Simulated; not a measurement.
# Zr2NbC3: what a guessed cell relaxes into, part 3 of 3

The task: take a trial cell of Zr2NbC3 to zero force and stress.

DFT PBE, scalar-relativistic, plane waves, PAW.

## Step 4: Coarse relaxation, continued

The end of the coarse run is made exact in the group found at a tolerance of 0.06 Å and reduced to its primitive cell.

The input, input.yaml:

```yaml
crystal:
  lattice:
    - [7.1941956842, 0.0, 0.0]
    - [-3.5970978421, 6.2303562224, 0.0]
    - [0.0, 0.0, 2.9313666786]
  atoms:
    - { symbol: Zr, position: [0.3333333333, 0.6666666667, 0.0] }
    - { symbol: Zr, position: [0.6666666667, 0.3333333333, 0.0] }
    - { symbol: Nb, position: [0.0, 0.0, 0.5] }
    - { symbol: C, position: [0.5, 0.0, 0.0] }
    - { symbol: C, position: [0.0, 0.5, 0.0] }
    - { symbol: C, position: [0.5, 0.5, 0.0] }
basis:
  ecutwfc: 420
kpoints:
  mp_grid: { grid: [3, 3, 6] }
hamiltonian:
  xc: pbe
scf:
  occupations: { method: gaussian, width: 0.1 }
  lower_state_search: "off"
output:
  forces: true
  stress: true
  eigenvalues: true
relax:
  adjacent_minimum: "off"
  f_tol: 0.04
  max_steps: 70
  cell: { stress_tol: 0.4 }
```

Started as:

```console
$ dft run input.yaml --threads 1 --pin off --max-ram 2560MiB --backend cpu --events-out ev --progress --plain --runs-dir out
```

Log (excerpt; [...] marks lines left out):

```text
[...]
relax step   7: F+E_penalty+E_count = -13659.26293386 eV  Δ(F+E_penalty+E_count) = +3.007e-4 eV  max|allowed force component| = 5.744e-17 eV/Å  Δτ_max = 0.0000 Å  P = -0.127 GPa  Ω = 128.280 Å³  stress off target by 3.76e-1 GPa  SCF on the basis re-selected at this cell (its energy is not [...]
SCF converged after 6 iterations
Free energy (F): -13659.262934 eV
[...]
E sigma→0 (E₀):  -13659.254795 eV
[...]
    - [0.0, 0.0, 2.7831876556751283]
  atoms:
    - { symbol: Zr, position: [0.33333333333333326, 0.6666666666666666, 0.0] }
    - { symbol: Zr, position: [0.6666666666666666, 0.33333333333333326, 0.0] }
    - { symbol: Nb, position: [7.723020168193129e-35, 1.1634946798780959e-34, 0.4999999999999999] }
    - { symbol: C, position: [0.49999999999999994, -6.397074070178459e-35, 0.0] }
    - { symbol: C, position: [0.0, 0.49999999999999994, 0.0] }
    - { symbol: C, position: [0.49999999999999994, 0.49999999999999994, 0.0] }
```

Wall time 31 s (1 thread of Arm Neoverse V1, shared host); peak memory 0.4 GiB.

## Step 5: Spin check on a coarse mesh

The input, input.yaml:

```yaml
crystal:
  lattice:
    - [7.2952923652, 0.0, 0.0]
    - [-3.6476461826, 6.3179085163, 0.0]
    - [0.0, 0.0, 2.7831876557]
  atoms:
    - { symbol: Zr, position: [0.3333333333, 0.6666666667, 0.0], spin: 1.0 }
    - { symbol: Zr, position: [0.6666666667, 0.3333333333, 0.0], spin: 1.0 }
    - { symbol: Nb, position: [0.0, 0.0, 0.5], spin: 1.0 }
    - { symbol: C, position: [0.5, 0.0, 0.0] }
    - { symbol: C, position: [0.0, 0.5, 0.0] }
    - { symbol: C, position: [0.5, 0.5, 0.0] }
basis:
  ecutwfc: 420
kpoints:
  mp_grid: { grid: [3, 3, 6] }
hamiltonian:
  xc: pbe
scf:
  occupations: { method: gaussian, width: 0.1 }
  lower_state_search: "off"
output:
  forces: true
  stress: true
  eigenvalues: true
  populations: true
magnetization:
  spin_polarized: true
```

Started as:

```console
$ dft run input.yaml --threads 1 --pin off --max-ram 2560MiB --backend cpu --events-out ev --progress --plain --runs-dir out
```

Log (excerpt; [...] marks lines left out):

```text
[...]
SCF converged after 21 iterations
Magnetization: -0.0000 μB (24.5000 up, 24.5000 down)
Absolute magnetization: 0.0000 μB (∫|ρ↑−ρ↓|, with the PAW one-centre terms)
Spin contamination: 0.0000 ħ² per cell (⟨S²⟩ above its minimum at these occupations)
[...]
        0.000000       0.000000      -0.375756
  P = ⅓ Tr σ = -0.1269 GPa (-1.269 kbar)
--- Band table (eV; the first three rows and the last of 24) ---
[...]
--- Löwdin populations: 6 sites ---
  site symbol       q [e]    m [muB]
     0     Zr     11.3926     0.0000
     1     Zr     11.3926     0.0000
     2     Nb     12.6337     0.0000
     3      C      4.4783    -0.0000
     4      C      4.4783    -0.0000
     5      C      4.4783    -0.0000
  spilling = 0.002980 (of n_electrons = 49.000000)
```

Wall time 19 s (1 thread of Arm Neoverse V1, shared host); peak memory 0.43 GiB.

Site by site:

```
atom  Löwdin electrons
 Zr1             11.39
 Zr2             11.39
 Nb3             12.63
  C4              4.48
  C5              4.48
  C6              4.48
```

The same cell is solved with trial moments on Nb and Zr. The largest site moment that stays is 0.00 μB and the cell's total 0.00 μB. The workflow keeps spin only above 0.25 μB on a site, so the next run goes without spin.

## Step 6: Final relaxation

The end of the coarse run is made exact in the group found at a tolerance of 0.06 Å and reduced to its primitive cell.

The input, input.yaml:

```yaml
crystal:
  lattice:
    - [7.2952923652, 0.0, 0.0]
    - [-3.6476461826, 6.3179085163, 0.0]
    - [0.0, 0.0, 2.7831876557]
  atoms:
    - { symbol: Zr, position: [0.3333333333, 0.6666666667, 0.0] }
    - { symbol: Zr, position: [0.6666666667, 0.3333333333, 0.0] }
    - { symbol: Nb, position: [0.0, 0.0, 0.5] }
    - { symbol: C, position: [0.5, 0.0, 0.0] }
    - { symbol: C, position: [0.0, 0.5, 0.0] }
    - { symbol: C, position: [0.5, 0.5, 0.0] }
basis:
  ecutwfc: 420
kpoints:
  mp_grid: { grid: [6, 6, 14] }
hamiltonian:
  xc: pbe
scf:
  occupations: { method: gaussian, width: 0.1 }
output:
  forces: true
  stress: true
  eigenvalues: true
relax:
  adjacent_minimum: "off"
  f_tol: 0.01
  max_steps: 80
  cell: { stress_tol: 0.05 }
```

Started as:

```console
$ dft run input.yaml --threads 1 --pin off --max-ram 2560MiB --backend cpu --events-out ev --progress --plain --runs-dir out
```

Log:

```text
Warning: RAYON_NUM_THREADS=1 ignored (pool sized by the plan → 1); use --threads N
[... 10 set-up lines as earlier in the session ...]
Crystal: 6 atoms, lattice volume = 128.280 Å³
Basis set: ecut = 420 eV, 2493 PW (Γ), exchange–correlation on 100×100×40 points (8 copies of the dense FFT grid, shifted against one another)
Bands: 31, of which v1, the nominal top of the filled ones, is band 25 counted from 1 (24 counted from 0)
[... 1 set-up line as earlier in the session ...]
Space group: P6/mmm (ITA 191), of the structure as read, at distance tolerance 5.0e-5 Å
k-points: 56 of 504
[... 10 set-up lines as earlier in the session ...]
SCF iter   1: F=—  HF=-13659.501570 eV  |F-HF|=—  |Δ(HF+E_count)|=         —  Δρ=2.33e-2  dr2=3.20e0  ethr=1.77e-3  ⟨swp⟩=5.7  Hψ=6594  notcnv=0
preconditioner: auto → Kerker (q_TF=auto, 2.324 Å⁻¹)  [metal: Δε(μ)=0.023 eV  Ē_g=4.331 eV  σ=0.100 eV  W_gap=0.13  n_scr=20 (ndim 8)  ℏωp=16.4 eV  f_vac=0.000  D(μ)=5.51/eV (n_scr^D=44)]
SCF iter   2: F=—  HF=-13659.336818 eV  |F-HF|=—  |Δ(HF+E_count)|=   1.65e-1  Δρ=1.16e-2  dr2=6.72e-1  ethr=1.77e-3  ⟨swp⟩=1.3  Hψ=2199  notcnv=0  defer=7
SCF iter   3: F=—  HF=-13659.292141 eV  |F-HF|=—  |Δ(HF+E_count)|=   4.47e-2  Δρ=2.51e-3  dr2=1.41e-2  ethr=1.37e-3  ⟨swp⟩=1.2  Hψ=1766  notcnv=0  defer=11
SCF iter   4: F=—  HF=-13659.292535 eV  |F-HF|=—  |Δ(HF+E_count)|=   3.94e-4  Δρ=7.83e-4  dr2=1.01e-3  ethr=2.88e-5  ⟨swp⟩=2.1  Hψ=2561  notcnv=0  defer=36
SCF iter   5: F=—  HF=-13659.292865 eV  |F-HF|=—  |Δ(HF+E_count)|=   3.29e-4  Δρ=2.43e-4  dr2=2.20e-4  ethr=2.05e-6  ⟨swp⟩=2.3  Hψ=2511  notcnv=0  defer=39
SCF iter   6: F=—  HF=-13659.292898 eV  |F-HF|=—  |Δ(HF+E_count)|=   3.30e-5  Δρ=7.68e-5  dr2=9.71e-6  ethr=4.50e-7  ⟨swp⟩=2.0  Hψ=2260  notcnv=0  defer=39
SCF iter   7: F=—  HF=-13659.292891 eV  |F-HF|=—  |Δ(HF+E_count)|=   6.66e-6  Δρ=1.88e-5  dr2=6.40e-7  ethr=1.98e-8  ⟨swp⟩=2.0  Hψ=2638  notcnv=0  defer=50
SCF iter   8: F=-13659.292891 eV  HF=-13659.292891 eV  |F-HF|=5.00e-8  |Δ(HF+E_count)|=   2.68e-7  Δρ=4.61e-6  dr2=8.40e-8  ethr=2.04e-10  ⟨swp⟩=7.9  Hψ=6999  notcnv=0
SCF 1 converged in 8 iterations: F = -13659.292891 eV  dr2 = 8.40e-8
relax step   1: F+E_penalty+E_count = -13659.29289106 eV  Δ(F+E_penalty+E_count) = +0.000e0 eV  max|allowed force component| = 3.238e-17 eV/Å  Δτ_max = 0.0000 Å  P = -0.034 GPa  Ω = 128.280 Å³  (8 SCF iters, dr2 threshold 1.00e-7 eV, accepted)
Crystal: 6 atoms, lattice volume = 130.231 Å³
Basis set: ecut = 420 eV, 2505 PW (Γ), exchange–correlation on 100×100×40 points (8 copies of the dense FFT grid, shifted against one another)
[... 2 set-up lines as earlier in the session ...]
iter 1 solved again at ethr=1.71e-4 eV; its pass at ethr=3.10e-3 eV (dr2=8.39e-2 eV) is discarded
SCF iter   1: F=—  HF=-13659.327321 eV  |F-HF|=—  |Δ(HF+E_count)|=         —  Δρ=5.64e-3  dr2=8.67e-2  ethr=1.71e-4  ⟨swp⟩=1.2  Hψ=9143  notcnv=0
preconditioner: auto → Kerker (q_TF=auto, 2.318 Å⁻¹)  [metal: Δε(μ)=0.007 eV  Ē_g=4.188 eV  σ=0.100 eV  W_gap=0.04  n_scr=20 (ndim 8)  ℏωp=16.3 eV  f_vac=0.000  D(μ)=5.10/eV (n_scr^D=44)]
SCF iter   2: F=—  HF=-13659.315907 eV  |F-HF|=—  |Δ(HF+E_count)|=   1.14e-2  Δρ=2.39e-3  dr2=1.84e-2  ethr=1.71e-4  ⟨swp⟩=1.7  Hψ=1833  notcnv=0
SCF iter   3: F=—  HF=-13659.313051 eV  |F-HF|=—  |Δ(HF+E_count)|=   2.86e-3  Δρ=7.67e-4  dr2=2.04e-3  ethr=3.75e-5  ⟨swp⟩=1.3  Hψ=1760  notcnv=0
SCF iter   4: F=—  HF=-13659.312789 eV  |F-HF|=—  |Δ(HF+E_count)|=   2.62e-4  Δρ=2.13e-4  dr2=8.15e-5  ethr=4.17e-6  ⟨swp⟩=1.9  Hψ=2138  notcnv=0
SCF iter   5: F=—  HF=-13659.312811 eV  |F-HF|=—  |Δ(HF+E_count)|=   2.20e-5  Δρ=6.72e-5  dr2=8.97e-6  ethr=1.66e-7  ⟨swp⟩=2.0  Hψ=2573  notcnv=0
SCF iter   6: F=—  HF=-13659.312812 eV  |F-HF|=—  |Δ(HF+E_count)|=   6.96e-7  Δρ=2.06e-5  dr2=8.92e-7  ethr=1.83e-8  ⟨swp⟩=2.4  Hψ=2733  notcnv=0
SCF iter   7: F=-13659.312812 eV  HF=-13659.312812 eV  |F-HF|=6.81e-9  |Δ(HF+E_count)|=   1.36e-7  Δρ=4.93e-6  dr2=3.52e-8  ethr=1.22e-9  ⟨swp⟩=5.5  Hψ=6502  notcnv=0
the search or the solves at the SCF's close seem to have found levels that the self-consistency loop had missed (the run counts 1). By its estimate they hold under 1e-12 electrons; where the run keeps them, the occupations were computed again with them
SCF 2 converged in 7 iterations: F = -13659.312812 eV  dr2 = 3.52e-8
relax step   2: F+E_penalty+E_count = -13659.31281211 eV  Δ(F+E_penalty+E_count) = -1.992e-2 eV  max|allowed force component| = 5.089e-17 eV/Å  Δτ_max = 0.0000 Å  P = -0.421 GPa  Ω = 130.231 Å³  energy of the carried Pulay correction = -1.251e-3 eV  (7 SCF iters, dr2 threshold 6.00e-7 eV, accepted)
Crystal: 6 atoms, lattice volume = 129.207 Å³
iter 1 solved again at ethr=1.48e-5 eV; its pass at ethr=3.10e-3 eV (dr2=7.24e-3 eV) is discarded
SCF iter   1: F=—  HF=-13659.317916 eV  |F-HF|=—  |Δ(HF+E_count)|=         —  Δρ=1.36e-3  dr2=7.59e-3  ethr=1.48e-5  ⟨swp⟩=1.9  Hψ=8271  notcnv=0
preconditioner: auto → Kerker (q_TF=auto, 2.321 Å⁻¹)  [metal: Δε(μ)=0.006 eV  Ē_g=4.198 eV  σ=0.100 eV  W_gap=0.04  n_scr=20 (ndim 8)  ℏωp=16.3 eV  f_vac=0.000  D(μ)=5.57/eV (n_scr^D=44)]
SCF iter   2: F=—  HF=-13659.317171 eV  |F-HF|=—  |Δ(HF+E_count)|=   7.45e-4  Δρ=5.89e-4  dr2=1.24e-3  ethr=1.48e-5  ⟨swp⟩=1.1  Hψ=1745  notcnv=0
SCF iter   3: F=—  HF=-13659.316976 eV  |F-HF|=—  |Δ(HF+E_count)|=   1.95e-4  Δρ=1.81e-4  dr2=8.95e-5  ethr=2.53e-6  ⟨swp⟩=1.2  Hψ=1748  notcnv=0
SCF iter   4: F=—  HF=-13659.316967 eV  |F-HF|=—  |Δ(HF+E_count)|=   9.19e-6  Δρ=7.12e-5  dr2=1.07e-5  ethr=1.83e-7  ⟨swp⟩=2.0  Hψ=2249  notcnv=0
SCF iter   5: F=—  HF=-13659.316966 eV  |F-HF|=—  |Δ(HF+E_count)|=   1.01e-6  Δρ=2.54e-5  dr2=1.70e-6  ethr=2.18e-8  ⟨swp⟩=2.0  Hψ=2355  notcnv=0
SCF iter   6: F=-13659.316966 eV  HF=-13659.316966 eV  |F-HF|=4.15e-9  |Δ(HF+E_count)|=   2.31e-7  Δρ=6.34e-6  dr2=6.82e-8  ethr=1.22e-9  ⟨swp⟩=5.2  Hψ=6430  notcnv=0
SCF 3 converged in 6 iterations: F = -13659.316966 eV  dr2 = 6.82e-8
relax step   3: F+E_penalty+E_count = -13659.31696594 eV  Δ(F+E_penalty+E_count) = -4.154e-3 eV  max|allowed force component| = 6.785e-17 eV/Å  Δτ_max = 0.0000 Å  P = +0.002 GPa  Ω = 129.207 Å³  energy of the carried Pulay correction = -5.104e-4 eV  (6 SCF iters, dr2 threshold 6.00e-7 eV, accepted)
Initial wavefunctions: pseudopotential atomic-orbital guess (no wavefunctions were taken with the density)
iter 1 solved again at ethr=2.37e-7 eV; its pass at ethr=3.10e-3 eV (dr2=1.16e-4 eV) is discarded
SCF iter   1: F=—  HF=-13659.317750 eV  |F-HF|=—  |Δ(HF+E_count)|=         —  Δρ=5.15e-5  dr2=3.84e-7  ethr=2.37e-7  ⟨swp⟩=3.1  Hψ=11265  notcnv=0
preconditioner: auto → Kerker (q_TF=auto, 2.321 Å⁻¹)  [metal: Δε(μ)=0.006 eV  Ē_g=4.195 eV  σ=0.100 eV  W_gap=0.03  n_scr=20 (ndim 8)  ℏωp=16.3 eV  f_vac=0.000  D(μ)=5.44/eV (n_scr^D=44)]
SCF iter   2: F=—  HF=-13659.317762 eV  |F-HF|=—  |Δ(HF+E_count)|=   1.21e-5  Δρ=2.73e-5  dr2=1.23e-7  ethr=7.83e-10  ⟨swp⟩=2.0  Hψ=2995  notcnv=0
SCF iter   3: F=—  HF=-13659.317763 eV  |F-HF|=—  |Δ(HF+E_count)|=   1.76e-6  Δρ=2.62e-6  dr2=8.16e-9  ethr=2.50e-10  ⟨swp⟩=2.0  Hψ=2414  notcnv=0
SCF iter   4: F=—  HF=-13659.317763 eV  |F-HF|=—  |Δ(HF+E_count)|=   6.56e-9  Δρ=7.21e-7  dr2=9.98e-10  ethr=1.66e-11  ⟨swp⟩=2.1  Hψ=2369  notcnv=0
SCF iter   5: F=—  HF=-13659.317763 eV  |F-HF|=—  |Δ(HF+E_count)|=  4.75e-10  Δρ=3.01e-7  dr2=2.05e-10  ethr=2.04e-12  ⟨swp⟩=2.2  Hψ=2380  notcnv=0
SCF iter   6: F=-13659.317763 eV  HF=-13659.317763 eV  |F-HF|=0.00e0  |Δ(HF+E_count)|=  5.28e-11  Δρ=3.25e-8  dr2=2.14e-12  ethr=1.00e-12  ⟨swp⟩=4.1  Hψ=5882  notcnv=0
SCF 4 converged in 6 iterations: F = -13659.317763 eV  dr2 = 2.14e-12
relax step   4: F+E_penalty+E_count = -13659.31776347 eV  Δ(F+E_penalty+E_count) = -7.975e-4 eV  max|allowed force component| = 6.939e-17 eV/Å  Δτ_max = 0.0000 Å  P = +0.013 GPa  Ω = 129.207 Å³  stress off target by 2.14e-2 GPa  SCF on the basis re-selected at this cell (its energy is not comparable with the rows above)  (6 SCF iters)
basis re-selected at this cell: Δ(F+E_penalty+E_count) = -7.975e-4 eV, ΔP = +0.011 GPa vs the last step (what re-selecting the basis moved, of the pressure what is left beyond the Pulay correction that the steps carried, after the strain that the cell walked since its last selection, with what the two solves' SCF thresholds leave and, on support functions, any second-order correction that the steps lacked; it is no measure of the basis error at this ecutwfc). This SCF's stress stands 2.14e-2 GPa from its target on what of the cell is left free (relax.cell.stress_tol is 5.00e-2 GPa) and its largest allowed force component is 6.94e-17 eV/Å (relax.f_tol is 1.00e-2 eV/Å): within both
SCF converged after 6 iterations
Free energy (F): -13659.317763 eV
Harris-Foulkes:  -13659.317763 eV  (|F-HF|=0.00e0)
Internal energy: -13659.290579 eV  (E = F + TS)
E sigma→0 (E₀):  -13659.304171 eV
Entropy (-TS):   -0.027184 eV (-4.531 meV/atom)
Fermi energy:    7.488059 eV
--- Per-component energies (eV) ---
  E_band       = -517.290282
  E_kinetic    = 1302.566123
  E_local      = -3337.932251  (includes V_loc(G=0)·N_el)
  E_nonlocal   = 368.928022
  E_hartree    = 1095.895357
  E_xc         = -631.577916
  E_vxc        = -757.767456  (∫ρ·V_xc dr)
  E_paw        = -9276.869269  (= ΣΔE_a)
  E_vpaw       = -284.875459  (= ΣTr[D̂ρ^β])
  E_aug_tail   = 0.000073  (compensation charges beyond the density's cutoff)
  E_ewald      = -3180.300718
  E_smearing   = -0.027184  (= −TS)
  E_closure    = 0.000000  (closes the sum)
  Σ components = -13659.317763   (vs F -13659.317763, Δ=0.00e0)
--- Forces (eV/Å), atoms counted from 1 ---
  atom   1  Zr     0.00000000     0.00000000     0.00000000
  atom   2  Zr     0.00000000    -0.00000000    -0.00000000
  atom   3  Nb    -0.00000000    -0.00000000     0.00000000
  atom   4  C      0.00000000     0.00000000     0.00000000
  atom   5  C      0.00000000     0.00000000     0.00000000
  atom   6  C     -0.00000000    -0.00000000    -0.00000000
  max |Σ_I F_I| component: 6.71e-30 eV/Å
--- Stress (GPa, compression-positive) ---
        0.021406       0.000000       0.000000
        0.000000       0.021406       0.000000
        0.000000       0.000000      -0.003050
  P = ⅓ Tr σ = 0.0133 GPa (0.133 kbar)
--- Band table (eV; the first three rows and the last of 56) ---
  k-point 0: bands = ["-48.3356", "-40.2111", "-40.2096", "-24.4524", "-24.4524", "-23.6290", "-18.4302", "-18.4302", "-18.3751", "-18.3751", "-17.7702", "-17.7637", "-2.3940", "-1.2778", "-1.2778", "4.5242", "4.5242", "4.6669", "4.7337", "6.1239", "6.3147", "6.7740", "6.7740", "7.0951", "7.0951", "7.2022", "7.4852", "9.0902", "9.0902", "9.7953", "9.7953"]
  k-point 1: bands = ["-48.3303", "-40.2018", "-40.2003", "-24.4473", "-24.4473", "-23.6772", "-18.4207", "-18.4207", "-18.3661", "-18.3661", "-17.8492", "-17.8423", "-2.3342", "-1.2297", "-1.2297", "4.5688", "4.5688", "4.7831", "4.8874", "6.2943", "6.5662", "6.7887", "6.7887", "7.1212", "7.1212", "7.2972", "7.5293", "8.7324", "8.7324", "9.5041", "9.5041"]
  k-point 2: bands = ["-48.3155", "-40.1755", "-40.1741", "-24.4333", "-24.4333", "-23.8107", "-18.3937", "-18.3937", "-18.3411", "-18.3411", "-18.0661", "-18.0580", "-2.1607", "-1.0881", "-1.0881", "4.6959", "4.6959", "4.9149", "5.5274", "6.6445", "6.8227", "6.8227", "7.1334", "7.1334", "7.3039", "7.6153", "7.6570", "7.9944", "7.9944", "8.8884", "8.8884"]
  k-point 55: bands = ["-48.2277", "-40.0175", "-40.0175", "-24.5503", "-24.3499", "-24.3499", "-19.2208", "-19.2208", "-18.2368", "-18.2119", "-18.2119", "-18.1867", "-0.4003", "-0.4003", "0.1010", "4.0597", "4.5210", "4.5210", "5.7347", "5.7347", "6.3188", "6.3188", "6.5614", "6.6544", "7.8814", "7.9574", "7.9574", "8.0018", "8.0018", "8.7461", "9.4526"]
--- Relaxed structure (3 steps of the walk, 3 accepted, 1 SCFs on fresh bases) ---
  F+E_penalty+E_count = -13659.31776347 eV   max|allowed force component| = 6.939e-17 eV/Å   (the final SCF, on the basis selected at the relaxed cell)
  cell:  # Å, volume = 129.2068 Å³
    - [7.254655803818164, -9.286293896508415e-35, 0.0]
    - [-3.627327901909082, 6.282716221818748, 0.0]
    - [0.0, 0.0, 2.834790809706589]
  atoms:
    - { symbol: Zr, position: [0.33333333333333326, 0.6666666666666666, 0.0] }
    - { symbol: Zr, position: [0.6666666666666666, 0.33333333333333326, 0.0] }
    - { symbol: Nb, position: [6.120206965315252e-35, -5.927378927839751e-36, 0.5] }
    - { symbol: C, position: [0.5, -2.6249820966147456e-35, 0.0] }
    - { symbol: C, position: [-2.7755575615628914e-17, 0.49999999999999994, 0.0] }
    - { symbol: C, position: [0.5, 0.49999999999999994, 0.0] }
```

Run time: 67 s. Hardware: 1 thread of Arm Neoverse V1, shared host; peak memory 0.5 GiB.

Relaxation path:

```csv
step,E - E(step 1) (eV/cell),largest force component (eV/Å),pressure (GPa),volume (Å³)
1,0.0000,0.0000,-0.03,128.28
2,-0.0199,0.0000,-0.42,130.23
3,-0.0241,0.0000,0.00,129.21
4,-0.0249,0.0000,0.01,129.21
```

Step 1 is the start. Step 4 repeats the geometry before it on a plane-wave basis chosen anew for that cell, so its energy need not be comparable with the rows above.

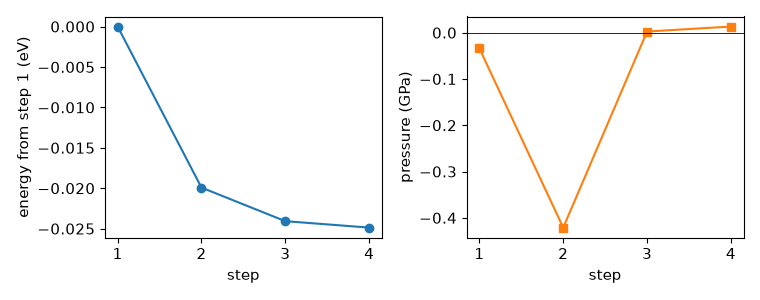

Energy and pressure along the relaxation.

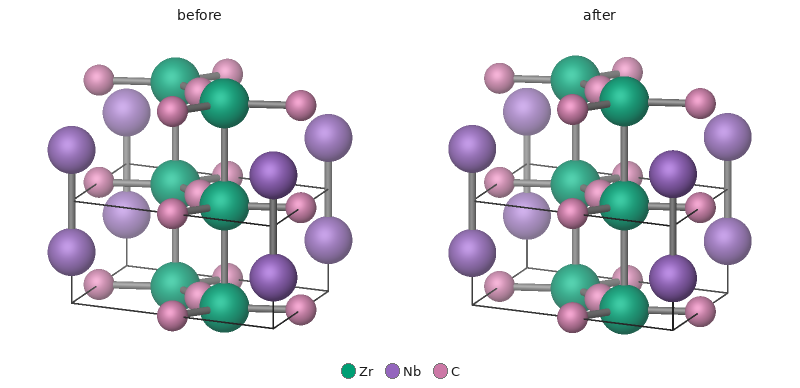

Before and after, at one scale. The change is too small to see at this scale.

|  | before | after | change |
| --- | --- | --- | --- |
| a (Å) | 7.295 | 7.255 | -0.6 % |
| b (Å) | 7.295 | 7.255 | -0.6 % |
| c (Å) | 2.783 | 2.835 | +1.9 % |
| volume (Å³/atom) | 21.38 | 21.53 | +0.7 % |
| shortest distance (Å) | 2.106 | 2.094 | -0.6 % |
| space group (0.01 Å) | P6/mmm | P6/mmm | same |

The run keeps the 24 symmetry operations of the start, so it could not have lowered the symmetry.

## Step 7: What came out

The summary covers parts 1 to 3. Changes of volume or cell count from the first structure of part 1.

| quantity | value |
| --- | --- |
| symmetry at the end (tolerance 0.05 Å) | space group P6/mmm (No. 191) |
| conventional cell | a = 7.255 Å, b = 7.255 Å, c = 2.835 Å, α = 90.00°, β = 90.00°, γ = 120.00° |
| volume | 21.53 Å³/atom |
| energy over the elements | +2.25 eV/atom |
| gap on the mesh | none (metal) |

**Reading.** The space group P6/mmm (No. 191) is kept, and the volume per atom grows by 24.2 % from the first guess. With a positive formation energy it can't be a ground state. No finished test with a distortion of lower symmetry is shown, so the end may be a saddle point. Other magnetic orders were not searched.
